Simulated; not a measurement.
Single-point calculation of SF$_{3}$

- system: SF$_{3}$, multiplicity 2
- method: wB97M-V/def2-SVP, UKS

The geometry was optimised with B3LYP/def2-SVP.

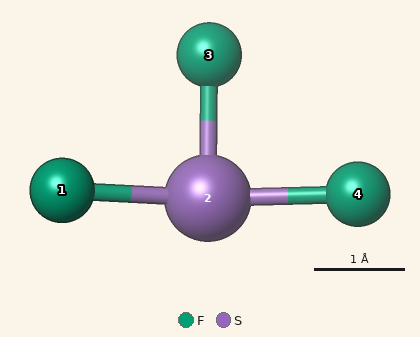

Figure 1. The input geometry (ball-and-stick view, seen on its broad side; atoms are numbered from 1 in the order of the input).

## Input file
```yaml
crystal:
  periodic: [false, false, false]
  atoms:
    - {symbol: F, position_ang: [-0.767106, -0.710160, 1.329724]}
    - {symbol: S, position_ang: [0.026062, 0.024230, 0.033342]}
    - {symbol: F, position_ang: [-1.364776, -0.021153, -0.772662]}
    - {symbol: F, position_ang: [0.569120, 1.168983, -1.081904]}
basis:
  gaussian: {orbitals: def2-SVP}
magnetization: {spin_polarized: true, initial_magnetization: 1}
hamiltonian: {xc: {name: wB97M-V}}
```

Hardware: 1 thread of Arm Neoverse V1, 112 GiB of memory available, shared host.

Run as:
```bash
dft run run.yaml --threads 1 --pin off --max-ram 3480MiB --events-out events.jsonl --progress --plain --runs-dir runs
```

## Output
```
Functional definition: wB97M-V
  name "wB97M-V"
  parameter omega = 0.3/bohr
  parameter cx = 0.15
  parameter cx01 = 1.007
  parameter cx10 = 0.259
  parameter css00 = 0.443
  parameter css04 = -1.437
  parameter css10 = -4.535
  parameter css20 = -3.390
  parameter css43 = 4.278
  parameter cos00 = 1.000
  parameter cos10 = 1.358
  parameter cos20 = 2.924
  parameter cos21 = -8.812
  parameter cos60 = -1.390
  parameter cos61 = 9.142
  parameter b = 6.0
  parameter c = 0.01
  gx(w, u) = 1 - cx + cx01*u + cx10*w
  gss(w, u) = css00 + css04*u^4 + css10*w + css20*w^2 + css43*w^4*u^3
  gos(w, u) = cos00 + cos10*w + (cos20 + cos21*u)*w^2 + (cos60 + cos61*u)*w^6
  exchange = spin_sum(e_x_unif_sr(omega)*gx(b97_w, b97_u_x)) + cx*exact_x_sr(omega) + exact_x_lr(omega)
  correlation = spin_sum(e_c_pw_mod_same_spin*gss(b97_w, b97_u_same))
      + integral(e_c_pw_mod_opposite_spin*gos(b97_w_opposite, b97_u_opposite)) + vv10(b, c)
545 factors; integrals over basis functions are off by at most 6.8e-4 eV
118 factors; integrals over basis functions are off by at most 6.0e-6 eV
mean field evaluation 1: about -18966.0412 eV, gradient 3.5e1 eV
mean field evaluation 2: about -18964.5333 eV, gradient 4.4e1 eV
mean field evaluation 4: about -18970.3595 eV, gradient 1.2e0 eV
mean field evaluation 8: about -18970.4075 eV, gradient 5.3e-2 eV
mean field evaluation 16: about -18970.4076 eV, gradient 5.3e-4 eV
mean field -18970.40764954 eV, -697.1496225165 hartree, gradient 7.1e-5 eV, S^2 0.752078; 0 other end points of the search recorded, 0 dependent functions left out
reference -18970.40766403 eV, -697.1496230490 hartree; 22, 21 occupied and 38, 39 virtual orbitals, 545 factors
Total energy: -18970.40766403 eV, -697.1496230490 hartree
```

## Key numbers

```csv
quantity,value
outcome,converged
total energy,−697.149623 hartree
basis functions,60
⟨S²⟩,0.752
SCF solution under orbital rotations,stable
wall time,11 s
peak memory,0.23 GiB
```
